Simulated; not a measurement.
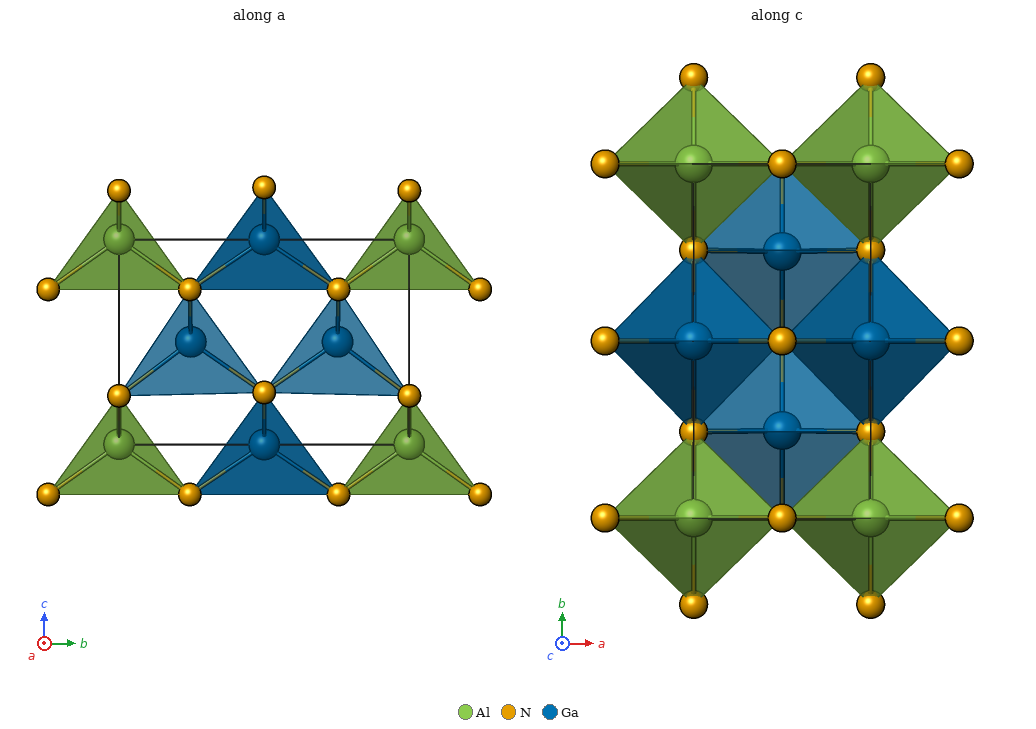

The structure above is drawn in polyhedral style and viewed along the a axis and along the c axis. The lines enclose the conventional unit cell; boundary atoms appear with their images. A few atoms beyond the faces are included.

AlGa₃N₄, space group Pmm2 (No. 25), a = 3.16 Å, b = 6.32 Å, c = 4.46 Å, α = 90.00°, β = 90.00°, γ = 90.00°.

All computed values are from the program, difference of finished runs, DFT, PBE, plane waves, PAW. Settings: 420 eV cutoff.

### Metal or not?

A semiconductor at this level, with a gap of 2.26 eV.

The cell started as a structure type filled with these elements by a generator (whether the compound takes this form wasn't checked). Earlier steps of the study may have refined or changed the cell and positions. The program was used for an electronic-structure calculation on it.
